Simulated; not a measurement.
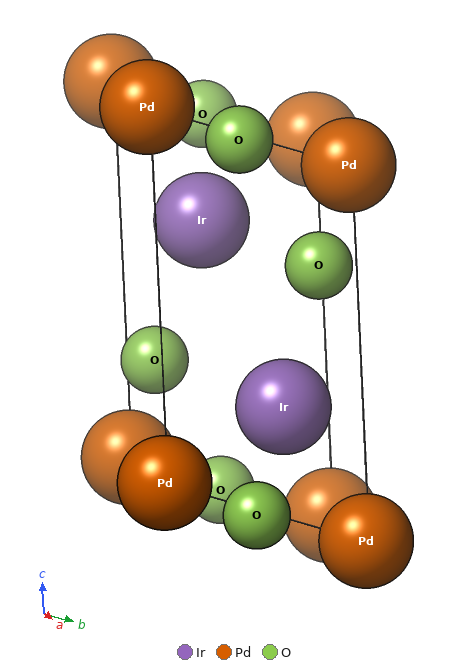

Shown here is a spheres-only view of the crystal, taken slightly off an axis. Thin lines show the cell (the run's own, in a reduced setting), with boundary atoms drawn in all their periodic places.

```yaml
crystal:
  lattice:
    - [-0.00566, -0.01765, 3.26486]
    - [0.00425, 3.43273, -0.01877]
    - [-5.59240, -1.71448, -1.61320]
  atoms:
    - { symbol: Ir, position: [0.65193, 0.65927, 0.28437] }
    - { symbol: Ir, position: [0.36403, 0.34144, 0.71215] }
    - { symbol: Pd, position: [0.00984, 0.98115, 0.00150] }
    - { symbol: O, position: [0.98855, 0.44100, 0.98466] }
    - { symbol: O, position: [0.85526, 0.83498, 0.70131] }
    - { symbol: O, position: [0.15161, 0.10959, 0.29034] }
```

Electronic-structure method: DFT, PAW plane waves, PBE+U. Parameters: a 420 eV plane-wave basis, k-points about 0.37 Å⁻¹ apart, Fermi-Dirac smearing of 0.1 eV, U_eff = 3.46 eV on Ir d, spinor wavefunctions. The state is ferrimagnetic. The pressure of the cell is 103 GPa.

How charged are the atoms, by the Bader scheme?

Answer. Ir +0.72 to +0.95 e; Pd +1.15 e; O -0.97 to -0.91 e.

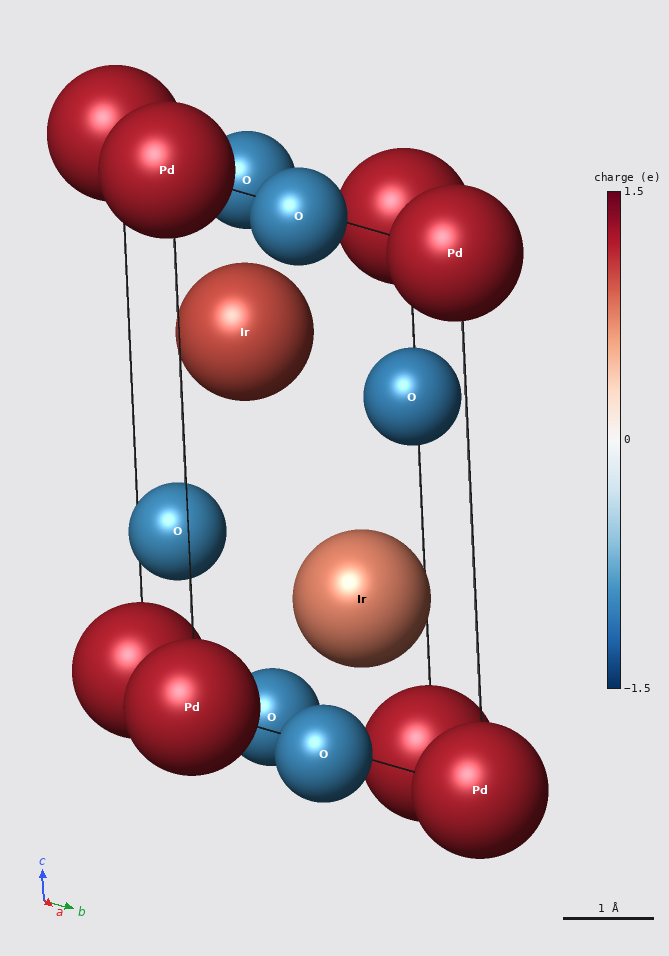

The atoms coloured by those charges.

About the cell: it is a generated cell, made by substituting some atoms of a known structure, with the atoms shaken, and it is unrelaxed. A calculation with the program used it as input.

At this level of theory the cell isn't at rest (compressed, at 103 GPa and forces up to 16.1 eV/Å), so its distances can differ from those at equilibrium, the more so the softer the solid, and its magnetic state may change on relaxation.

The run behind this (6 atoms in its input) took 3.8 min of wall time on 2 threads (processor not recorded). The program was a development build.
